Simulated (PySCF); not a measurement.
## Energy and gradient calculation, with input and output: C₄H₆F₈O₃Ru

- system: C₄H₆F₈O₃Ru, SMILES [OH2]->[Ru]12(<-[OH2])(<-[OH2])(<-[C](F)(F)=[C]->1(F)F)<-[C](F)(F)=[C]->2(F)F
- method: r2SCAN/def2-SVP, RKS, core potentials def2-svp (PySCF 2.14.0)

The geometry comes from this level: GFN2-xTB. Figures and captions count atoms from 1; the log counts them from 0 in places.

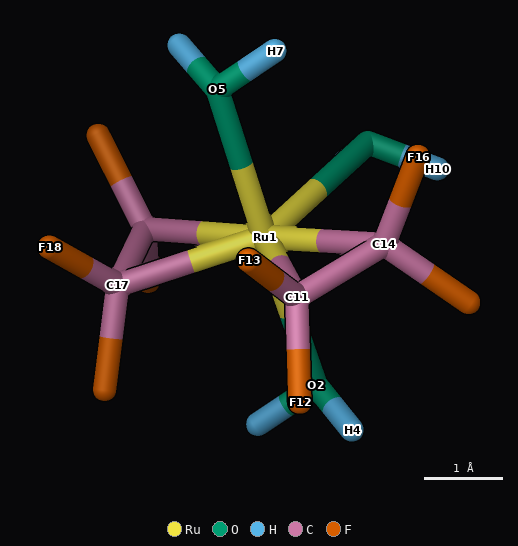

Figure 1. The input geometry (stick view, seen at a tilt; atoms are numbered from 1 in the order of the input). Sticks mark near contacts. Bond lengths as drawn: C–C 1.44 Å, C–F 1.34 to 1.37 Å, C–Ru 1.99 to 2.00 Å, H–O 0.96 to 0.97 Å and O–Ru 2.22 to 2.40 Å.

**Results in brief**

```json
{"quantity": "outcome", "value": "converged"}
{"quantity": "total energy", "value": "−1273.948457 hartree"}
{"quantity": "basis functions", "value": "271"}
{"quantity": "largest force", "value": "1.516 eV/Å"}
{"quantity": "HOMO", "value": "−4.91 eV"}
{"quantity": "LUMO", "value": "−1.90 eV"}
{"quantity": "dipole moment", "value": "5.25 D"}
{"quantity": "hardware", "value": "8 threads of Intel Xeon (Granite Rapids), 176 GiB of memory available, shared host"}
{"quantity": "wall time", "value": "38 s (CPU time 5.4 min)"}
{"quantity": "peak memory", "value": "2.2 GiB"}
```

**The input (calc.py)**
```python
import pyscf.grad
from pyscf import gto, dft

mol = gto.M(
    atom='''
Ru  -0.007920   0.080350  -0.032230
O    0.198890  -1.951800  -0.998540
H   -0.523020  -2.542400  -0.734650
H    1.024970  -2.384980  -0.735290
O   -0.212350   2.104720   0.843930
H   -1.048450   2.535600   0.616220
H    0.514720   2.696850   0.604590
O   -0.087470   1.066280  -2.219920
H   -0.822080   0.639160  -2.674640
H    0.723310   0.791710  -2.662790
C    1.521320  -0.336040   1.192180
F    1.784850  -1.661230   1.363620
F    1.618360   0.301870   2.368950
C    1.969930   0.286690  -0.021380
F    2.729500  -0.465070  -0.882310
F    2.519860   1.537070   0.057320
C   -1.443160  -0.627870   1.171550
F   -1.678420  -0.022360   2.346170
F   -1.446650  -1.979110   1.341260
C   -1.988160  -0.102050  -0.048540
F   -2.771590   1.017690   0.023020
F   -2.576440  -0.985070  -0.918530
''',
    verbose=3,
    basis='def2-svp',
    spin=0,
    ecp={'Ru': 'def2-svp'},
    max_memory=9920,
)

ks = dft.RKS(mol, xc='r2scan')
ks = ks.density_fit(auxbasis='def2-universal-jkfit')
ks.kernel()
if not ks.converged:
    ks = ks.newton().run(ks.mo_coeff, ks.mo_occ)

etot = ks.e_tot
print('E = %.10f Eh' % etot)
grad = ks.Gradients().kernel()
ks.analyze()
```

Command:
```bash
OMP_NUM_THREADS=8 python calc.py
```

**What the program printed**
```
converged SCF energy = -1273.94845711707
E = -1273.9484571171 Eh
--------------- DFRKS gradients ---------------
         x                y                z
0 Ru     0.0010438794    -0.0122364839     0.0268066235
1 O     0.0017490669    -0.0163834071     0.0018154042
2 H     0.0008750762    -0.0010970567    -0.0044809907
3 H    -0.0007212963    -0.0011931342    -0.0045316579
4 O    -0.0015716725     0.0144944883     0.0018840354
5 H     0.0011053064     0.0004313098     0.0022497962
6 H    -0.0010837642     0.0001597926     0.0021553045
7 O     0.0005230598    -0.0043894389    -0.0119316457
8 H     0.0004765222     0.0038070593     0.0033791400
9 H    -0.0012381476     0.0036353528     0.0033559531
10 C     0.0104948207     0.0037941162    -0.0054185629
11 F    -0.0051382096     0.0039139020    -0.0021943007
12 F    -0.0038714850    -0.0007006188    -0.0033416566
13 C    -0.0184639319     0.0005755194    -0.0008218286
14 F    -0.0039691465     0.0021803982     0.0023682410
15 F    -0.0031606146    -0.0055656817    -0.0015027377
16 C    -0.0109323368     0.0015195836    -0.0054945296
17 F     0.0036986594     0.0000239543    -0.0032529491
18 F     0.0043285512     0.0049294675    -0.0020383880
19 C     0.0179837224     0.0042967438    -0.0005496225
20 F     0.0042411005    -0.0048134207    -0.0008030914
21 F     0.0030647918     0.0027862545     0.0027349756
----------------------------------------------
**** MO energy ****
MO #1   energy= -24.5015856549903  occ= 2
MO #2   energy= -24.5014102653798  occ= 2
MO #3   energy= -24.5011577662558  occ= 2
MO #4   energy= -24.5010920631678  occ= 2
MO #5   energy= -24.4989822206935  occ= 2
MO #6   energy= -24.4987804112758  occ= 2
MO #7   energy= -24.4970534542976  occ= 2
MO #8   energy= -24.4969484222469  occ= 2
MO #9   energy= -19.0376252216227  occ= 2
MO #10  energy= -19.0362038529361  occ= 2
MO #11  energy= -19.0268544998567  occ= 2
MO #12  energy= -10.1816486531874  occ= 2
MO #13  energy= -10.1816273090331  occ= 2
MO #14  energy= -10.1634705799649  occ= 2
MO #15  energy= -10.1634233627721  occ= 2
MO #16  energy= -2.960283438492    occ= 2
MO #17  energy= -1.82191798942557  occ= 2
MO #18  energy= -1.80427305264385  occ= 2
MO #19  energy= -1.80177552082677  occ= 2
MO #20  energy= -1.19236528757856  occ= 2
MO #21  energy= -1.19098572075659  occ= 2
MO #22  energy= -1.17607795178838  occ= 2
MO #23  energy= -1.17563131571326  occ= 2
MO #24  energy= -1.13543023653196  occ= 2
MO #25  energy= -1.1348186833647   occ= 2
MO #26  energy= -1.12458143593089  occ= 2
MO #27  energy= -1.1242958821644   occ= 2
MO #28  energy= -1.022546590614    occ= 2
MO #29  energy= -1.02053828611199  occ= 2
MO #30  energy= -1.01657079375219  occ= 2
MO #31  energy= -0.727220479957897 occ= 2
MO #32  energy= -0.708607711564333 occ= 2
MO #33  energy= -0.577585725761819 occ= 2
MO #34  energy= -0.57646853263802  occ= 2
MO #35  energy= -0.562877604045427 occ= 2
MO #36  energy= -0.560465560037469 occ= 2
MO #37  energy= -0.554681202708706 occ= 2
MO #38  energy= -0.531938151716691 occ= 2
MO #39  energy= -0.522692602127315 occ= 2
MO #40  energy= -0.519868429974734 occ= 2
MO #41  energy= -0.519565795818179 occ= 2
MO #42  energy= -0.486302346308846 occ= 2
MO #43  energy= -0.481425799870176 occ= 2
MO #44  energy= -0.480678024940103 occ= 2
MO #45  energy= -0.458628566811973 occ= 2
MO #46  energy= -0.446239807268876 occ= 2
MO #47  energy= -0.442549094128218 occ= 2
MO #48  energy= -0.431177350928229 occ= 2
MO #49  energy= -0.423325151510518 occ= 2
MO #50  energy= -0.415482600709333 occ= 2
MO #51  energy= -0.397722203406733 occ= 2
MO #52  energy= -0.395446013775546 occ= 2
MO #53  energy= -0.385568056820919 occ= 2
MO #54  energy= -0.38111804531426  occ= 2
MO #55  energy= -0.379362446427816 occ= 2
MO #56  energy= -0.374320734090946 occ= 2
MO #57  energy= -0.373439051843276 occ= 2
MO #58  energy= -0.367067157427403 occ= 2
MO #59  energy= -0.365750529049468 occ= 2
MO #60  energy= -0.362246471755285 occ= 2
MO #61  energy= -0.353754811329755 occ= 2
MO #62  energy= -0.348272525159081 occ= 2
MO #63  energy= -0.345609268986506 occ= 2
MO #64  energy= -0.341425981816963 occ= 2
MO #65  energy= -0.338376210578785 occ= 2
MO #66  energy= -0.252725218468098 occ= 2
MO #67  energy= -0.250933854076472 occ= 2
MO #68  energy= -0.220249168430827 occ= 2
MO #69  energy= -0.218823624352505 occ= 2
MO #70  energy= -0.182244967530418 occ= 2
MO #71  energy= -0.18039613804821  occ= 2
MO #72  energy= -0.0696701259074253 occ= 0
MO #73  energy= -0.0388670759022673 occ= 0
MO #74  energy= 0.00497518981890366 occ= 0
MO #75  energy= 0.0327772784379442 occ= 0
MO #76  energy= 0.045290117390367  occ= 0
MO #77  energy= 0.0545748497452464 occ= 0
MO #78  energy= 0.0620359371993974 occ= 0
MO #79  energy= 0.0727176133706971 occ= 0
MO #80  energy= 0.0927306065429968 occ= 0
MO #81  energy= 0.105392165249692  occ= 0
MO #82  energy= 0.109092301328545  occ= 0
MO #83  energy= 0.117084819956992  occ= 0
MO #84  energy= 0.143676310743167  occ= 0
MO #85  energy= 0.168776412703293  occ= 0
MO #86  energy= 0.190827687972705  occ= 0
MO #87  energy= 0.202088870787191  occ= 0
MO #88  energy= 0.213787589406398  occ= 0
MO #89  energy= 0.217566292636224  occ= 0
MO #90  energy= 0.225282839715163  occ= 0
MO #91  energy= 0.275577072056245  occ= 0
MO #92  energy= 0.299403059676823  occ= 0
MO #93  energy= 0.305171393184744  occ= 0
MO #94  energy= 0.337612261502624  occ= 0
MO #95  energy= 0.339891522370027  occ= 0
MO #96  energy= 0.399481267432602  occ= 0
MO #97  energy= 0.424724075707658  occ= 0
MO #98  energy= 0.434432709763832  occ= 0
MO #99  energy= 0.460036700823241  occ= 0
MO #100 energy= 0.46336380767744   occ= 0
MO #101 energy= 0.467100777380848  occ= 0
MO #102 energy= 0.472536425290014  occ= 0
MO #103 energy= 0.48888433476444   occ= 0
MO #104 energy= 0.492265349645396  occ= 0
MO #105 energy= 0.522739249718642  occ= 0
MO #106 energy= 0.535634049416308  occ= 0
MO #107 energy= 0.545573492771994  occ= 0
MO #108 energy= 0.574587535642504  occ= 0
MO #109 energy= 0.579666999888429  occ= 0
MO #110 energy= 0.594827974257671  occ= 0
MO #111 energy= 0.631902399005658  occ= 0
MO #112 energy= 0.644027332985517  occ= 0
MO #113 energy= 0.644292109861664  occ= 0
MO #114 energy= 0.651132073720786  occ= 0
MO #115 energy= 0.666074782268614  occ= 0
MO #116 energy= 0.677480506739516  occ= 0
MO #117 energy= 0.681471464515012  occ= 0
MO #118 energy= 0.702641912433517  occ= 0
MO #119 energy= 0.709598817846631  occ= 0
MO #120 energy= 0.746330787138824  occ= 0
MO #121 energy= 0.772435068088009  occ= 0
MO #122 energy= 0.797127215509904  occ= 0
MO #123 energy= 0.839006967552972  occ= 0
MO #124 energy= 0.909304803492274  occ= 0
MO #125 energy= 0.933334551150409  occ= 0
MO #126 energy= 0.944756028943597  occ= 0
MO #127 energy= 0.983430317410257  occ= 0
MO #128 energy= 1.01473089265349   occ= 0
MO #129 energy= 1.02749153781331   occ= 0
MO #130 energy= 1.03916003927206   occ= 0
MO #131 energy= 1.04393392869238   occ= 0
MO #132 energy= 1.08417787224948   occ= 0
MO #133 energy= 1.11759294640612   occ= 0
MO #134 energy= 1.1214863028677    occ= 0
MO #135 energy= 1.13393737870975   occ= 0
MO #136 energy= 1.13787072555346   occ= 0
MO #137 energy= 1.15398745944234   occ= 0
MO #138 energy= 1.15798120710542   occ= 0
MO #139 energy= 1.18085690528372   occ= 0
MO #140 energy= 1.19246661914458   occ= 0
MO #141 energy= 1.19834736843268   occ= 0
MO #142 energy= 1.20125630403885   occ= 0
MO #143 energy= 1.2644909042794    occ= 0
MO #144 energy= 1.28366762705871   occ= 0
MO #145 energy= 1.29768596095384   occ= 0
MO #146 energy= 1.30702085539949   occ= 0
MO #147 energy= 1.31190782729635   occ= 0
MO #148 energy= 1.31311295898333   occ= 0
MO #149 energy= 1.32101798502543   occ= 0
MO #150 energy= 1.3321257513925    occ= 0
MO #151 energy= 1.35610418059899   occ= 0
MO #152 energy= 1.37005631110347   occ= 0
MO #153 energy= 1.37944350608227   occ= 0
MO #154 energy= 1.39458615372147   occ= 0
MO #155 energy= 1.40037567302466   occ= 0
MO #156 energy= 1.41354887234249   occ= 0
MO #157 energy= 1.41863802303748   occ= 0
MO #158 energy= 1.42916061397241   occ= 0
MO #159 energy= 1.45719928645162   occ= 0
MO #160 energy= 1.46956618356102   occ= 0
MO #161 energy= 1.47618712549322   occ= 0
MO #162 energy= 1.48562706869542   occ= 0
MO #163 energy= 1.49059397450709   occ= 0
MO #164 energy= 1.49561509452865   occ= 0
MO #165 energy= 1.5166928770528    occ= 0
MO #166 energy= 1.53393650562929   occ= 0
MO #167 energy= 1.54221492506521   occ= 0
MO #168 energy= 1.61185048232321   occ= 0
MO #169 energy= 1.62846156994503   occ= 0
MO #170 energy= 1.64035793554661   occ= 0
MO #171 energy= 1.65908068903058   occ= 0
MO #172 energy= 1.66134514341633   occ= 0
MO #173 energy= 1.69810905338465   occ= 0
MO #174 energy= 1.70374337809701   occ= 0
MO #175 energy= 1.71850449270337   occ= 0
MO #176 energy= 1.7300668837533    occ= 0
MO #177 energy= 1.75016552529933   occ= 0
MO #178 energy= 1.78060362598968   occ= 0
MO #179 energy= 1.79830682567298   occ= 0
MO #180 energy= 1.82010563294577   occ= 0
MO #181 energy= 1.83096392529807   occ= 0
MO #182 energy= 1.84183348809119   occ= 0
MO #183 energy= 1.88149084586433   occ= 0
MO #184 energy= 1.89321277498918   occ= 0
MO #185 energy= 1.90626580824523   occ= 0
MO #186 energy= 1.93922168888094   occ= 0
MO #187 energy= 1.94767191545416   occ= 0
MO #188 energy= 1.95266091729613   occ= 0
MO #189 energy= 1.97667007484087   occ= 0
MO #190 energy= 2.02221725659152   occ= 0
MO #191 energy= 2.02971829569506   occ= 0
MO #192 energy= 2.03247834597784   occ= 0
MO #193 energy= 2.07548503017334   occ= 0
MO #194 energy= 2.10362910174684   occ= 0
MO #195 energy= 2.12080228383006   occ= 0
MO #196 energy= 2.15631514951041   occ= 0
MO #197 energy= 2.16261740666289   occ= 0
MO #198 energy= 2.19443371866886   occ= 0
MO #199 energy= 2.21193795800448   occ= 0
MO #200 energy= 2.22094876104114   occ= 0
MO #201 energy= 2.22131345646563   occ= 0
MO #202 energy= 2.23933393456013   occ= 0
MO #203 energy= 2.25281975728162   occ= 0
MO #204 energy= 2.26953626816022   occ= 0
MO #205 energy= 2.27029020781991   occ= 0
MO #206 energy= 2.28202489354221   occ= 0
MO #207 energy= 2.29271385734294   occ= 0
MO #208 energy= 2.29603645874126   occ= 0
MO #209 energy= 2.31138441278261   occ= 0
MO #210 energy= 2.33396237186531   occ= 0
MO #211 energy= 2.36694854334284   occ= 0
MO #212 energy= 2.41526726475405   occ= 0
MO #213 energy= 2.42340726360187   occ= 0
MO #214 energy= 2.45983124413953   occ= 0
MO #215 energy= 2.55623053565782   occ= 0
MO #216 energy= 2.88065826995409   occ= 0
MO #217 energy= 2.88600097952085   occ= 0
MO #218 energy= 2.9538622669288    occ= 0
MO #219 energy= 2.95979590776935   occ= 0
MO #220 energy= 2.96339630942456   occ= 0
MO #221 energy= 2.98134232910144   occ= 0
MO #222 energy= 3.05170467389071   occ= 0
MO #223 energy= 3.05307268789467   occ= 0
MO #224 energy= 3.05401811382511   occ= 0
MO #225 energy= 3.05619341666454   occ= 0
MO #226 energy= 3.05974547467019   occ= 0
MO #227 energy= 3.0687456426503    occ= 0
MO #228 energy= 3.0722855127401    occ= 0
MO #229 energy= 3.07557058280013   occ= 0
MO #230 energy= 3.07667431018009   occ= 0
MO #231 energy= 3.07869408854476   occ= 0
MO #232 energy= 3.07953613433217   occ= 0
MO #233 energy= 3.08083888253125   occ= 0
MO #234 energy= 3.08527697758006   occ= 0
MO #235 energy= 3.11470700407423   occ= 0
MO #236 energy= 3.11566677495541   occ= 0
MO #237 energy= 3.13312947075165   occ= 0
MO #238 energy= 3.13606359463579   occ= 0
MO #239 energy= 3.13847677320283   occ= 0
MO #240 energy= 3.15610704056608   occ= 0
MO #241 energy= 3.15729081240175   occ= 0
MO #242 energy= 3.16412689084048   occ= 0
MO #243 energy= 3.17594906965653   occ= 0
MO #244 energy= 3.17888846742558   occ= 0
MO #245 energy= 3.27055922292968   occ= 0
MO #246 energy= 3.27328746469706   occ= 0
MO #247 energy= 3.28361400459158   occ= 0
MO #248 energy= 3.29768888297883   occ= 0
MO #249 energy= 3.35227701346998   occ= 0
MO #250 energy= 3.39146876014642   occ= 0
MO #251 energy= 3.41701834320943   occ= 0
MO #252 energy= 3.42464888136882   occ= 0
MO #253 energy= 3.49218751571329   occ= 0
MO #254 energy= 3.49539307126578   occ= 0
MO #255 energy= 3.53246367119061   occ= 0
MO #256 energy= 3.55440800952291   occ= 0
MO #257 energy= 3.57293083927484   occ= 0
MO #258 energy= 3.63692103113059   occ= 0
MO #259 energy= 3.64545756741489   occ= 0
MO #260 energy= 3.7241347872557    occ= 0
MO #261 energy= 3.73982717663754   occ= 0
MO #262 energy= 3.80416921365558   occ= 0
MO #263 energy= 3.81083934263509   occ= 0
MO #264 energy= 3.83792280976023   occ= 0
MO #265 energy= 3.86177503817284   occ= 0
MO #266 energy= 3.8697729369645    occ= 0
MO #267 energy= 3.90787539540467   occ= 0
MO #268 energy= 3.93815605195823   occ= 0
MO #269 energy= 3.98085599922971   occ= 0
MO #270 energy= 3.98876675795269   occ= 0
MO #271 energy= 45.990827527652    occ= 0
 ** Mulliken atomic charges  **
charge of    0Ru =      1.84287
charge of    1O =     -0.65204
charge of    2H =      0.34782
charge of    3H =      0.34714
charge of    4O =     -0.63711
charge of    5H =      0.34753
charge of    6H =      0.34785
charge of    7O =     -0.64003
charge of    8H =      0.33999
charge of    9H =      0.33979
charge of   10C =      0.10993
charge of   11F =     -0.27376
charge of   12F =     -0.24340
charge of   13C =     -0.00071
charge of   14F =     -0.28622
charge of   15F =     -0.28511
charge of   16C =      0.09841
charge of   17F =     -0.24378
charge of   18F =     -0.27382
charge of   19C =     -0.01554
charge of   20F =     -0.28170
charge of   21F =     -0.28813
Dipole moment(X, Y, Z, Debye): -0.07566,  1.14019, -5.12344
```

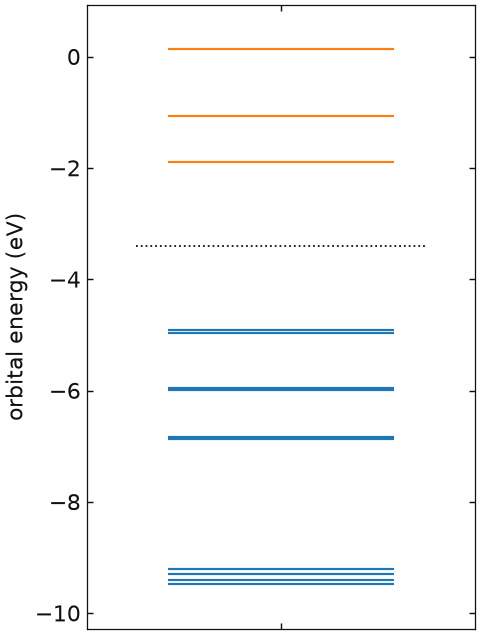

Figure 2. Orbital energies near the frontier; the dotted line parts filled from empty levels, and levels within 0.02 eV of each other stand side by side. Highest filled −4.91 eV, lowest empty −1.90 eV, 3.01 eV apart.
